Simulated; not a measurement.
# Native defects of MgS and their charge

Native defects in MgS (F4̄3m): an S vacancy (V_S); a Mg interstitial (Mg_i), placed in a void with 6 neighbours; a Mg vacancy (V_Mg); an S interstitial (S_i), placed in a void with 4 neighbours. All were run with r²SCAN. Each line is the lowest formation energy of one defect, its slope the charge, its dots the transition levels.

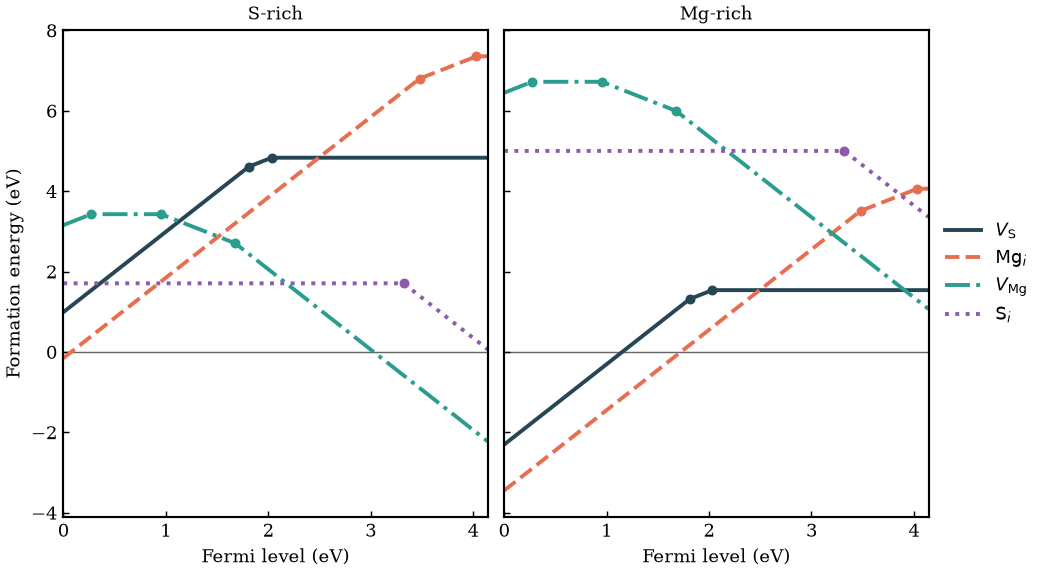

Under S-rich conditions the cheapest of these four at the valence edge is Mg_i (+2, −0.16 eV) and at the conduction edge V_Mg (−2, −2.23 eV). The cheapest positive and the cheapest negative defect cost the same with the Fermi level 1.51 eV above the valence edge; with these defects alone it would settle close to there. Under Mg-rich conditions the cheapest of these four at the valence edge is Mg_i (+2, −3.45 eV) and at the conduction edge V_Mg (−2, 1.07 eV). The cheapest positive and the cheapest negative defect cost the same with the Fermi level 3.20 eV above the valence edge; with these defects alone it would settle close to there. Antisites weren't run.

| defect | charge states | transition levels above the valence edge (eV) |
| --- | --- | --- |
| V_S | +2 to −1 | +2/+1 at 1.81 and +1/0 at 2.03 |
| Mg_i | +2 to −1 | +2/+1 at 3.48 and +1/0 at 4.03 |
| V_Mg | +1 to −2 | +1/0 at 0.27, 0/−1 at 0.95 and −1/−2 at 1.68 |
| S_i | +1 to −2 | 0/−2 at 3.32 |

Charged states carry finite-size corrections of up to 1.49 eV. Levels within about 0.2 eV of a band edge can't be told from shallow ones in a cell of 54 atoms. Where a line runs below zero the crystal would take up the defect until the Fermi level has moved. The gap is 4.14 eV in r²SCAN, as a rule still less than the measured one. The host's structure is taken as given; whether MgS has it at room conditions isn't tested. Compounds other than the host aren't considered in these limits.

Unless a measurement is named, the values are calculated.

Measured cost of this study's runs, whether or not they are used above, on shared hosts:

| run | level | formula | atoms | charge | k-mesh | cutoff | hardware | runs | wall time |
| --- | --- | --- | --- | --- | --- | --- | --- | --- | --- |
| relaxation of atoms | r2SCAN, spin-polarised | Mg27S26 | 53 | -1 to +1 | 1×1×1 | 500 eV | 4 threads of Intel Xeon Platinum 8259CL at 2.50GHz (Skylake/Cascade Lake) | 2 | 4.6 to 12 min each |
| relaxation of atoms | r2SCAN | Mg27S26 | 53 | 0 to +2 | 1×1×1 | 500 eV | 4 threads of Intel Xeon Platinum 8259CL at 2.50GHz (Skylake/Cascade Lake) | 2 | 1.7 to 2.8 min each |
| relaxation of atoms and bands | r2SCAN | MgS | 2 | 0 | 3×3×3 | 500 eV | 4 threads of Intel Xeon Platinum 8259CL at 2.50GHz (Skylake/Cascade Lake) | 1 | 5.6 s |
| SCF and fields at the nuclei, from a saved state | r2SCAN, spin-polarised | Mg27S26 | 53 | -1 to +1 | 2×2×2 | 500 eV | 4 threads of Intel Xeon Platinum 8259CL at 2.50GHz (Skylake/Cascade Lake) | 2 | 6.3 to 6.5 min each |
| SCF, from a saved state | r2SCAN | Mg27S26 | 53 | 0 to +2 | 2×2×2 | 500 eV | 4 threads of Intel Xeon Platinum 8259CL at 2.50GHz (Skylake/Cascade Lake) | 5 | 1.9 to 2.3 min each |
| SCF and bands | r2SCAN | MgS | 2 | 0 | 6×6×6 | 500 eV | 4 threads of Intel Xeon Platinum 8259CL at 2.50GHz (Skylake/Cascade Lake) | 1 | 4.5 s |
| place-levels (post-processing) | r2SCAN | Mg27S26 | 53 | 0 | – | – | 4 threads of Intel Xeon Platinum 8259CL at 2.50GHz (Skylake/Cascade Lake) | 1 | 0.65 s |
| relaxation of atoms | r2SCAN, spin-polarised | Mg28S27; Mg27S28 | 55 | -1 to +1 | 1×1×1 | 500 eV | 4 threads of Arm Neoverse V1 | 6 | 8.4 to 27 min each |
| relaxation of atoms | r2SCAN | Mg28S27; Mg27S28 | 55 | -2 to +2 | 1×1×1 | 500 eV | 4 threads of Arm Neoverse V1 | 4 | 2.6 to 11 min each |
| relaxation of atoms and bands | r2SCAN | MgS | 2 | 0 | 3×3×3 | 500 eV | 4 threads of Arm Neoverse V1 | 2 | 4.1 to 4.3 s each |
| SCF and fields at the nuclei, from a saved state | r2SCAN, spin-polarised | Mg28S27; Mg27S28 | 55 | -1 to +1 | 2×2×2 | 500 eV | 4 threads of Arm Neoverse V1 | 6 | 7.1 to 8.6 min each |
| SCF, from a saved state | r2SCAN | Mg28S27; Mg27S28 | 55 | -2 to +2 | 2×2×2 | 500 eV | 4 threads of Arm Neoverse V1 | 10 | 2.5 to 6.4 min each |
| SCF and bands | r2SCAN | MgS | 2 | 0 | 6×6×6 | 500 eV | 4 threads of Arm Neoverse V1 | 2 | 3.9 to 4.3 s each |
| place-levels (post-processing) | r2SCAN | Mg28S27; Mg27S28 | 55 | 0 | – | – | 4 threads of Arm Neoverse V1 | 2 | 0.53 to 0.56 s each |
| relaxation of atoms | r2SCAN | Mg26S27 | 53 | -2 to 0 | 1×1×1 | 500 eV | 4 threads of Arm Neoverse V2 | 2 | 89 s to 4.3 min each |
| relaxation of atoms | r2SCAN, spin-polarised | Mg26S27 | 53 | -1 to +1 | 1×1×1 | 500 eV | 4 threads of Arm Neoverse V2 | 4 | 5.3 to 14 min each |
| relaxation of atoms and bands | r2SCAN | MgS | 2 | 0 | 3×3×3 | 500 eV | 4 threads of Arm Neoverse V2 | 1 | 3.2 s |
| SCF, from a saved state | r2SCAN | Mg26S27 | 53 | -2 to 0 | 2×2×2 | 500 eV | 4 threads of Arm Neoverse V2 | 6 | 2 to 4.2 min each |
| SCF and fields at the nuclei, from a saved state | r2SCAN, spin-polarised | Mg26S27 | 53 | -1 to +1 | 2×2×2 | 500 eV | 4 threads of Arm Neoverse V2 | 4 | 6.2 to 7.4 min each |
| SCF and bands | r2SCAN | MgS | 2 | 0 | 6×6×6 | 500 eV | 4 threads of Arm Neoverse V2 | 1 | 3.2 s |
| place-levels (post-processing) | r2SCAN | Mg26S27 | 53 | 0 | – | – | 4 threads of Arm Neoverse V2 | 1 | 0.52 s |

Each time is that of one step. Some steps read the files of earlier runs, which need not all be listed here.
